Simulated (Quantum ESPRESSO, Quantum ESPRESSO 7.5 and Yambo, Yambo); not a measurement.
# Quasiparticle gap of TiO2 (1T monolayer) in Yambo

How does a plane-wave GW calculation on TiO2 (1T monolayer) run from the first input to the gap?

Main program and level: Quantum ESPRESSO 7.5 and Yambo 5.3.0; PBE and many-body steps on it, plane waves.

## (1) The starting structure

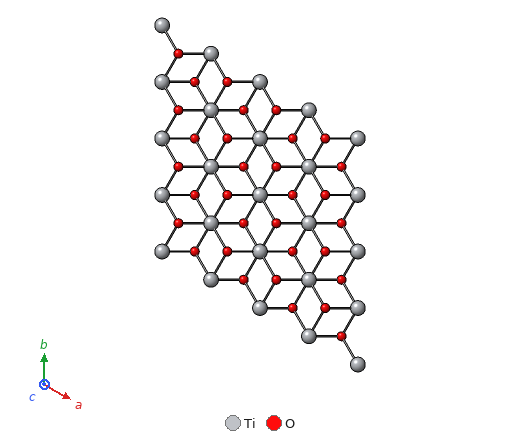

Start, viewed from above; titanium light grey, oxygen red. 4×4×1 cells are drawn. Some periodic images of atoms are drawn too.

The cell holds 3 atoms: 1 Ti and 2 O. Cell: a = 2.989 Å, b = 2.989 Å, c = 14.000 Å, α = 90.0°, β = 90.0°, γ = 120.0°. Vacuum lies along c.

The structure was relaxed with PBE. The runs that relaxed it are not among those shown.

## (2) Ground state

This step: Quantum ESPRESSO 7.5; DFT, PBE, plane waves, norm-conserving pseudopotentials.

The ground-state density comes first.

Input file pw.in:

```
&control
  calculation = 'scf'
  prefix = 'x'
  outdir = 'o'
  pseudo_dir = 'pseudo'
/
&system
  ibrav = 0
  nat = 3
  ntyp = 2
  ecutwfc = 76.0
  nbnd = 17
  force_symmorphic = .true.
/
&electrons
  conv_thr = 1e-10
  electron_maxstep = 80
  mixing_beta = 0.5
/
ATOMIC_SPECIES
  Ti 47.867 Ti.upf
  O 15.999 O.upf
CELL_PARAMETERS angstrom
  2.9888465691 0.0000000002 0.0000000000
  -1.4944232848 2.5884170568 0.0000000000
  0.0000000000 0.0000000000 14.0000000000
ATOMIC_POSITIONS crystal
  Ti 0.0000000000 0.0000000000 0.5000000000
  O 0.3333333333 0.6666666667 0.5687162186
  O 0.6666666667 0.3333333333 0.4312837814
K_POINTS automatic
  12 12 1 0 0 0
```

Run with:

```sh
$ OMP_NUM_THREADS=1 mpirun -n 4 pw.x -nk 4 -in pw.in > pw.out
```

Output:

```text
Program PWSCF v.7.5 starts

     This program is part of the open-source Quantum ESPRESSO suite
     for quantum simulation of materials; please cite
         "P. Giannozzi et al., J. Phys.:Condens. Matter 21 395502 (2009);
         "P. Giannozzi et al., J. Phys.:Condens. Matter 29 465901 (2017);
         "P. Giannozzi et al., J. Chem. Phys. 152 154105 (2020);
     in publications or presentations arising from this work. More details at
     Message from routine setup:
     using ibrav=0 with symmetry is DISCOURAGED, use correct ibrav instead

     G-vector sticks info

     bravais-lattice index     =            0
     lattice parameter (alat)  =       5.6481  a.u.
     unit-cell volume          =     730.9077 (a.u.)^3
     number of atoms/cell      =            3
     number of atomic types    =            2
     number of electrons       =        24.00
     number of Kohn-Sham states=           17
     kinetic-energy cutoff     =      76.0000  Ry
     charge density cutoff     =     304.0000  Ry
     scf convergence threshold =      1.0E-10
     mixing beta               =       0.5000
     number of iterations used =            8  plain     mixing
     Exchange-correlation= PBE
                           (   1   4   3   4   0   0   0)

     celldm(1)=   5.648101  celldm(2)=   0.000000  celldm(3)=   0.000000
     celldm(4)=   0.000000  celldm(5)=   0.000000  celldm(6)=   0.000000

     crystal axes: (cart. coord. in units of alat)
               a(1) = (   1.000000   0.000000   0.000000 )
               a(2) = (  -0.500000   0.866025   0.000000 )
               a(3) = (   0.000000   0.000000   4.684081 )

     reciprocal axes: (cart. coord. in units 2 pi/alat)
               b(1) = (  1.000000  0.577350 -0.000000 )
               b(2) = ( -0.000000  1.154701  0.000000 )
               b(3) = (  0.000000 -0.000000  0.213489 )
     Pseudo is Norm-conserving + core correction, Zval = 12.0
     Generated using ONCVPSP code by D. R. Hamann
     Using radial grid of 1586 points,  6 beta functions with:
     Pseudo is Norm-conserving + core correction, Zval =  6.0
     Generated using ONCVPSP code by D. R. Hamann
     Using radial grid of  936 points,  5 beta functions with:
     Ti               12.00    47.86700     Ti( 1.00)
     O                 6.00    15.99900     O ( 1.00)

     12 Sym. Ops., with inversion, found

   Cartesian axes

     site n.     atom                  positions (alat units)
         1        Ti     tau(   1) = (   0.0000000   0.0000000   2.3420406  )
         2        O      tau(   2) = (  -0.0000000   0.5773503   2.6639129  )
         3        O      tau(   3) = (   0.5000000   0.2886751   2.0201682  )

     number of k points=    19
                       cart. coord. in units 2pi/alat
        k(    1) = (   0.0000000   0.0000000   0.0000000), wk =   0.0138889
        k(    2) = (  -0.0000000   0.0962250   0.0000000), wk =   0.0833333
        k(    3) = (  -0.0000000   0.1924501   0.0000000), wk =   0.0833333
        k(    4) = (  -0.0000000   0.2886751   0.0000000), wk =   0.0833333
        k(    5) = (  -0.0000000   0.3849002   0.0000000), wk =   0.0833333
        k(    6) = (  -0.0000000   0.4811252   0.0000000), wk =   0.0833333
        k(    7) = (   0.0000000  -0.5773503   0.0000000), wk =   0.0416667
        k(    8) = (   0.0833333   0.1443376   0.0000000), wk =   0.0833333
        k(    9) = (   0.0833333   0.2405626   0.0000000), wk =   0.1666667
        k(   10) = (   0.0833333   0.3367877   0.0000000), wk =   0.1666667
     [... 7 further rows ...]
        k(   18) = (   0.2500000   0.5292377   0.0000000), wk =   0.1666667
        k(   19) = (   0.3333333   0.5773503   0.0000000), wk =   0.0277778

     Dense  grid:    65559 G-vectors     FFT dimensions: (  32,  32, 150)

     Initial potential from superposition of free atoms

     starting charge      23.9984, renormalised to      24.0000
     Starting wfcs are   18 randomized atomic wfcs

     per-process dynamical memory:    54.1 Mb

     Self-consistent Calculation

     iteration #  1     ecut=    76.00 Ry     beta= 0.50

     total energy              =    -184.62766612 Ry
     estimated scf accuracy    <       1.36451807 Ry

     iteration #  2     ecut=    76.00 Ry     beta= 0.50

     total energy              =    -184.03057522 Ry
     estimated scf accuracy    <       6.31826802 Ry

     iteration #  3     ecut=    76.00 Ry     beta= 0.50

     total energy              =    -185.19536678 Ry
     estimated scf accuracy    <       0.25475741 Ry

     iteration #  4     ecut=    76.00 Ry     beta= 0.50

     total energy              =    -185.16571373 Ry
     estimated scf accuracy    <       0.09235557 Ry

     iteration #  5     ecut=    76.00 Ry     beta= 0.50

     total energy              =    -185.18490027 Ry
     estimated scf accuracy    <       0.00553231 Ry

     iteration #  6     ecut=    76.00 Ry     beta= 0.50

     total energy              =    -185.18535113 Ry
     estimated scf accuracy    <       0.00049409 Ry

     iteration #  7     ecut=    76.00 Ry     beta= 0.50

     total energy              =    -185.18538685 Ry
     estimated scf accuracy    <       0.00003517 Ry

     iteration #  8     ecut=    76.00 Ry     beta= 0.50

     total energy              =    -185.18539500 Ry
     estimated scf accuracy    <       0.00000308 Ry

     iteration #  9     ecut=    76.00 Ry     beta= 0.50

     total energy              =    -185.18539535 Ry
     estimated scf accuracy    <       0.00000027 Ry

     iteration # 10     ecut=    76.00 Ry     beta= 0.50

     total energy              =    -185.18539535 Ry
     estimated scf accuracy    <       0.00000005 Ry

     iteration # 11     ecut=    76.00 Ry     beta= 0.50

     total energy              =    -185.18539536 Ry
     estimated scf accuracy    <          1.5E-09 Ry

     iteration # 12     ecut=    76.00 Ry     beta= 0.50

     total energy              =    -185.18539536 Ry
     estimated scf accuracy    <          1.3E-10 Ry

     iteration # 13     ecut=    76.00 Ry     beta= 0.50

     End of self-consistent calculation

          k = 0.0000 0.0000 0.0000 (  8179 PWs)   bands (ev):

   -59.7808 -36.0646 -35.7853 -35.7853 -20.8455 -19.0550  -7.1057  -7.1057
    -7.0955  -4.1203  -3.6620  -3.6620  -0.7337  -0.7337   0.9792   3.4722
     3.4722

          k =-0.0000 0.0962 0.0000 (  8179 PWs)   bands (ev):

   -59.7761 -36.0561 -35.8261 -35.7929 -20.7542 -19.1027  -7.1498  -7.0335
    -6.9986  -4.0667  -3.9206  -3.8156  -0.6343  -0.5677   0.9514   3.2229
     3.4278

          k =-0.0000 0.1925 0.0000 (  8163 PWs)   bands (ev):

   -59.7631 -36.0335 -35.9353 -35.8137 -20.5061 -19.2277  -7.2166  -6.8383
    -6.7343  -4.8082  -4.1518  -3.6653  -0.4639  -0.2089   0.8568   2.7754
     3.3284

          k =-0.0000 0.2887 0.0000 (  8172 PWs)   bands (ev):

     [... further k-points ...]

     highest occupied, lowest unoccupied level (ev):    -3.4883   -0.7337

!    total energy              =    -185.18539536 Ry
     estimated scf accuracy    <          3.1E-11 Ry

     The total energy is the sum of the following terms:
     one-electron contribution =    -787.43931700 Ry
     hartree contribution      =     395.04385101 Ry
     xc contribution           =     -34.11067301 Ry
     ewald contribution        =     241.32074364 Ry

     convergence has been achieved in  13 iterations

     XML data file, charge density, pseudopotentials, collected wavefunctions

=------------------------------------------------------------------------------=
   JOB DONE.
=------------------------------------------------------------------------------=
```

Elapsed: 12 s, on 4 MPI ranks of Arm Neoverse V1, shared host; peak memory 0.43 GiB.

Numbers from this step:

```
total energy               : -2519.5757 eV
gap                        : 2.755 eV
k of the valence top       : 0.1667, 0.1667, 0
k of the conduction bottom : 0, 0, 0
least direct gap           : 2.928 eV
```

The gap is indirect, with the least direct gap 0.17 eV higher.

## (3) Bands along the symmetry lines

Levels along a band path, at the cheap level, show where the edges lie and whether the meshes to come will hold them.

Input file pw.in:

```
&control
  calculation = 'bands'
  prefix = 'x'
  outdir = 'o'
  pseudo_dir = 'pseudo'
/
&system
  ibrav = 0
  nat = 3
  ntyp = 2
  ecutwfc = 76.0
  nbnd = 18
  force_symmorphic = .true.
/
&electrons
  conv_thr = 1e-9
  electron_maxstep = 80
  diago_full_acc = .true.
  diago_thr_init = 5e-6
/
ATOMIC_SPECIES
  Ti 47.867 Ti.upf
  O 15.999 O.upf
CELL_PARAMETERS angstrom
  2.9888465691 0.0000000002 0.0000000000
  -1.4944232848 2.5884170568 0.0000000000
  0.0000000000 0.0000000000 14.0000000000
ATOMIC_POSITIONS crystal
  Ti 0.0000000000 0.0000000000 0.5000000000
  O 0.3333333333 0.6666666667 0.5687162186
  O 0.6666666667 0.3333333333 0.4312837814
K_POINTS crystal
  25
  0.00000000 0.00000000 0.00000000 1
  0.06250000 0.00000000 0.00000000 1
  0.12500000 0.00000000 0.00000000 1
  0.18750000 0.00000000 0.00000000 1
  0.25000000 0.00000000 0.00000000 1
  0.31250000 0.00000000 0.00000000 1
  0.37500000 0.00000000 0.00000000 1
  0.43750000 0.00000000 0.00000000 1
  0.50000000 0.00000000 0.00000000 1
  0.47916667 0.04166667 0.00000000 1
  0.45833333 0.08333333 0.00000000 1
  0.43750000 0.12500000 0.00000000 1
  0.41666666 0.16666666 0.00000000 1
  0.39583333 0.20833333 0.00000000 1
  0.37500000 0.25000000 0.00000000 1
  0.35416666 0.29166666 0.00000000 1
  0.33333333 0.33333333 0.00000000 1
  0.29166666 0.29166666 0.00000000 1
  0.25000000 0.25000000 0.00000000 1
  0.20833333 0.20833333 0.00000000 1
  0.16666666 0.16666666 0.00000000 1
  0.12500000 0.12500000 0.00000000 1
  0.08333333 0.08333333 0.00000000 1
  0.04166667 0.04166667 0.00000000 1
  0.00000000 0.00000000 0.00000000 1
```

Output:

```text
[banner, memory and clock lines left out]
Program PWSCF v.7.5 starts

     Atomic positions and unit cell read from directory:
     o/x.save/

     Message from routine setup:
     using ibrav=0 with symmetry is DISCOURAGED, use correct ibrav instead

     G-vector sticks info

     bravais-lattice index     =            0
     lattice parameter (alat)  =       5.6481  a.u.
     unit-cell volume          =     730.9077 (a.u.)^3
     number of atoms/cell      =            3
     number of atomic types    =            2
     number of electrons       =        24.00
     number of Kohn-Sham states=           18
     kinetic-energy cutoff     =      76.0000  Ry
     charge density cutoff     =     304.0000  Ry
     Exchange-correlation= PBE
                           (   1   4   3   4   0   0   0)

     celldm(1)=   5.648101  celldm(2)=   0.000000  celldm(3)=   0.000000
     celldm(4)=   0.000000  celldm(5)=   0.000000  celldm(6)=   0.000000

     crystal axes: (cart. coord. in units of alat)
               a(1) = (   1.000000   0.000000   0.000000 )
               a(2) = (  -0.500000   0.866025   0.000000 )
               a(3) = (   0.000000   0.000000   4.684081 )

     reciprocal axes: (cart. coord. in units 2 pi/alat)
               b(1) = (  1.000000  0.577350 -0.000000 )
               b(2) = ( -0.000000  1.154701  0.000000 )
               b(3) = (  0.000000 -0.000000  0.213489 )
     Pseudo is Norm-conserving + core correction, Zval = 12.0
     Generated using ONCVPSP code by D. R. Hamann
     Using radial grid of 1586 points,  6 beta functions with:
     Pseudo is Norm-conserving + core correction, Zval =  6.0
     Generated using ONCVPSP code by D. R. Hamann
     Using radial grid of  936 points,  5 beta functions with:
     Ti               12.00    47.86700     Ti( 1.00)
     O                 6.00    15.99900     O ( 1.00)

     12 Sym. Ops., with inversion, found

   Cartesian axes

     site n.     atom                  positions (alat units)
         1        Ti     tau(   1) = (   0.0000000   0.0000000   2.3420406  )
         2        O      tau(   2) = (  -0.0000000   0.5773503   2.6639129  )
         3        O      tau(   3) = (   0.5000000   0.2886751   2.0201682  )

     number of k points=    25
                       cart. coord. in units 2pi/alat
        k(    1) = (   0.0000000   0.0000000   0.0000000), wk =   0.0800000
        k(    2) = (   0.0625000   0.0360844   0.0000000), wk =   0.0800000
        k(    3) = (   0.1250000   0.0721688   0.0000000), wk =   0.0800000
[...]
[... 13 further rows ...]
        k(   24) = (   0.0416667   0.0721688   0.0000000), wk =   0.0800000
        k(   25) = (   0.0000000   0.0000000   0.0000000), wk =   0.0800000

     Dense  grid:    65559 G-vectors     FFT dimensions: (  32,  32, 150)

     The potential is recalculated from file :
     o/x.save/charge-density

     Starting wfcs are   18 randomized atomic wfcs

     Band Structure Calculation

     End of band structure calculation

          k = 0.0000 0.0000 0.0000 (  8179 PWs)   bands (ev):

   -59.7809 -36.0646 -35.7853 -35.7853 -20.8455 -19.0550  -7.1057  -7.1057
    -7.0955  -4.1203  -3.6620  -3.6620  -0.7337  -0.7337   0.9792   3.4722
     3.4722   3.8852

          k = 0.0625 0.0361 0.0000 (  8163 PWs)   bands (ev):

   -59.7782 -36.0598 -35.8085 -35.7897 -20.7936 -19.0822  -7.1323  -7.0646
[...]
3.4465   3.9944

          k = 0.1250 0.0722 0.0000 (  8157 PWs)   bands (ev):

[...]
3.3806   4.3086

[...]
k = 0.0417 0.0722 0.0000 (  8165 PWs)   bands (ev):

[...]
3.4326   4.0314

          k = 0.0000 0.0000 0.0000 (  8179 PWs)   bands (ev):

   -59.7809 -36.0646 -35.7853 -35.7853 -20.8455 -19.0550  -7.1057  -7.1057
    -7.0955  -4.1203  -3.6620  -3.6620  -0.7337  -0.7337   0.9792   3.4722
     3.4722   3.8852

     XML data file, pseudopotentials, collected wavefunctions
```

Elapsed: 5.9 s, on 4 MPI ranks; peak memory 0.35 GiB.

Numbers from this step:

```yaml
gap: 2.755 eV
k_of_the_valence_top: 0.1667, 0.1667, 0
k_of_the_conduction_bottom: 0, 0, 0
least_direct_gap: 2.928 eV
```

The gap is 2.755 eV, as in the run before at this level.

Electronic bands along the path, in eV, zero at the top of the highest filled band:

```
point  band 9  band 10  band 11  band 12  band 13  band 14  band 15  band 16
    Γ   -3.61    -0.63    -0.17    -0.17     2.75     2.75     4.47     6.96
    M   -2.53    -1.65    -1.20    -0.62     3.01     3.80     3.86     6.39
    K   -2.76    -1.40    -1.40    -1.05     2.96     4.03     4.03     6.35
    Γ   -3.61    -0.63    -0.17    -0.17     2.75     2.75     4.47     6.96
```

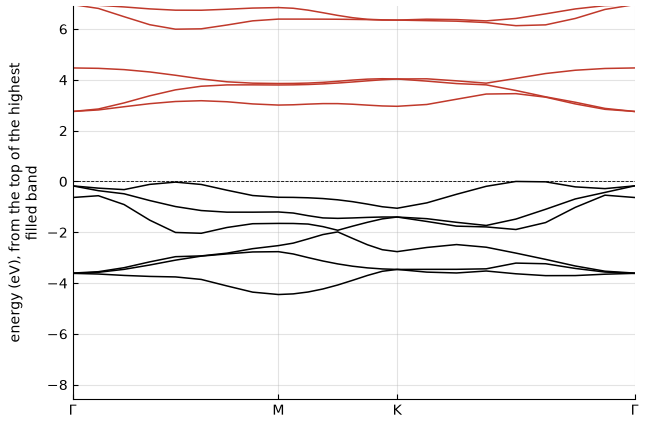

Electronic bands along the path; lines of filled and empty bands in two colours.

## (4) Empty states on the mesh, 9×9×1 mesh, 42 bands

The sums over transitions need many empty states on a uniform mesh; this step solves for them.

Input file pw.in:

```
&control
  calculation = 'nscf'
  prefix = 'x'
  outdir = 'o'
  pseudo_dir = 'pseudo'
/
&system
  ibrav = 0
  nat = 3
  ntyp = 2
  ecutwfc = 76.0
  nbnd = 42
  force_symmorphic = .true.
/
&electrons
  conv_thr = 1e-9
  electron_maxstep = 80
  diago_full_acc = .true.
  diago_thr_init = 5e-6
/
ATOMIC_SPECIES
  Ti 47.867 Ti.upf
  O 15.999 O.upf
CELL_PARAMETERS angstrom
  2.9888465691 0.0000000002 0.0000000000
  -1.4944232848 2.5884170568 0.0000000000
  0.0000000000 0.0000000000 14.0000000000
ATOMIC_POSITIONS crystal
  Ti 0.0000000000 0.0000000000 0.5000000000
  O 0.3333333333 0.6666666667 0.5687162186
  O 0.6666666667 0.3333333333 0.4312837814
K_POINTS automatic
  9 9 1 0 0 0
```

Output:

```text
[banner, memory and clock lines left out]
Program PWSCF v.7.5 starts

     Atomic positions and unit cell read from directory:
     o/x.save/

     Message from routine setup:
     using ibrav=0 with symmetry is DISCOURAGED, use correct ibrav instead

     G-vector sticks info

     bravais-lattice index     =            0
     lattice parameter (alat)  =       5.6481  a.u.
     unit-cell volume          =     730.9077 (a.u.)^3
     number of atoms/cell      =            3
     number of atomic types    =            2
     number of electrons       =        24.00
     number of Kohn-Sham states=           42
     kinetic-energy cutoff     =      76.0000  Ry
     charge density cutoff     =     304.0000  Ry
     Exchange-correlation= PBE
                           (   1   4   3   4   0   0   0)

     celldm(1)=   5.648101  celldm(2)=   0.000000  celldm(3)=   0.000000
     celldm(4)=   0.000000  celldm(5)=   0.000000  celldm(6)=   0.000000

     crystal axes: (cart. coord. in units of alat)
               a(1) = (   1.000000   0.000000   0.000000 )
               a(2) = (  -0.500000   0.866025   0.000000 )
               a(3) = (   0.000000   0.000000   4.684081 )

     reciprocal axes: (cart. coord. in units 2 pi/alat)
               b(1) = (  1.000000  0.577350 -0.000000 )
               b(2) = ( -0.000000  1.154701  0.000000 )
               b(3) = (  0.000000 -0.000000  0.213489 )
     Pseudo is Norm-conserving + core correction, Zval = 12.0
     Generated using ONCVPSP code by D. R. Hamann
     Using radial grid of 1586 points,  6 beta functions with:
     Pseudo is Norm-conserving + core correction, Zval =  6.0
     Generated using ONCVPSP code by D. R. Hamann
     Using radial grid of  936 points,  5 beta functions with:
     Ti               12.00    47.86700     Ti( 1.00)
     O                 6.00    15.99900     O ( 1.00)

     12 Sym. Ops., with inversion, found

   Cartesian axes

     site n.     atom                  positions (alat units)
         1        Ti     tau(   1) = (   0.0000000   0.0000000   2.3420406  )
         2        O      tau(   2) = (  -0.0000000   0.5773503   2.6639129  )
         3        O      tau(   3) = (   0.5000000   0.2886751   2.0201682  )

     number of k points=    12
                       cart. coord. in units 2pi/alat
        k(    1) = (   0.0000000   0.0000000   0.0000000), wk =   0.0246914
        k(    2) = (  -0.0000000   0.1283001   0.0000000), wk =   0.1481481
        k(    3) = (  -0.0000000   0.2566001   0.0000000), wk =   0.1481481
[...]
k(   11) = (   0.2222222   0.5132002   0.0000000), wk =   0.2962963
        k(   12) = (   0.3333333   0.5773503   0.0000000), wk =   0.0493827

     Dense  grid:    65559 G-vectors     FFT dimensions: (  32,  32, 150)

     The potential is recalculated from file :
     o/x.save/charge-density

     Starting wfcs are   18 randomized atomic wfcs +   24 random wfcs

     Band Structure Calculation

     End of band structure calculation

          k = 0.0000 0.0000 0.0000 (  8179 PWs)   bands (ev):

   -59.7809 -36.0646 -35.7853 -35.7853 -20.8455 -19.0550  -7.1057  -7.1057
    -7.0955  -4.1203  -3.6620  -3.6620  -0.7337  -0.7337   0.9792   3.4722
     3.4722   3.8852   4.5525   5.2014   7.1140   7.5650   9.0378  11.3085
[...]
26.6218  26.6465

          k =-0.0000 0.1283 0.0000 (  8165 PWs)   bands (ev):

[...]
25.1925  25.2682

          k =-0.0000 0.2566 0.0000 (  8168 PWs)   bands (ev):

[...]
14.1173  14.7359  15.7382  17.1881  17.7332  18.7242  18.8723  19.0133
    20.2050  20.6786  21.0003  21.1384  22.3560  22.6380  22.9554  23.2459
    23.4969  23.8800

          k =-0.0000 0.3849 0.0000 (  8178 PWs)   bands (ev):

     [... further k-points ...]

     highest occupied, lowest unoccupied level (ev):    -3.5135   -0.7337

     XML data file, pseudopotentials, collected wavefunctions
```

Run time: 6.1 s. Hardware: 4 MPI ranks; peak memory 0.43 GiB.

Numbers from this step:

| Item | Value |
| --- | --- |
| gap | 2.780 eV |
| k of the valence top | 0.1111, 0.2222, 0 |
| k of the conduction bottom | 0, 0, 0 |
| least direct gap | 2.928 eV |
| k points computed | 12 |
| lowest point of the top converged band, above the valence top | 26.04 eV |

On this mesh the gap is 2.780 eV.

[end of part 1 of 2]

[Paths, hosts, dates, memory and timing lines, banners, echoed tables and standing remarks are left out of the program output.]

[Logs are printed without paths, hosts, clocks, repeated set-up lines and the standing remarks that a program may print on its own settings, such as how far it seeks lower states.]

[Runs of the session that timed out or met a known fault of the program may be left out.]

[Hosts, paths, dates, database ids (printed as entryN), source tags and the programs' standing remarks are cut or masked in the printed files.]
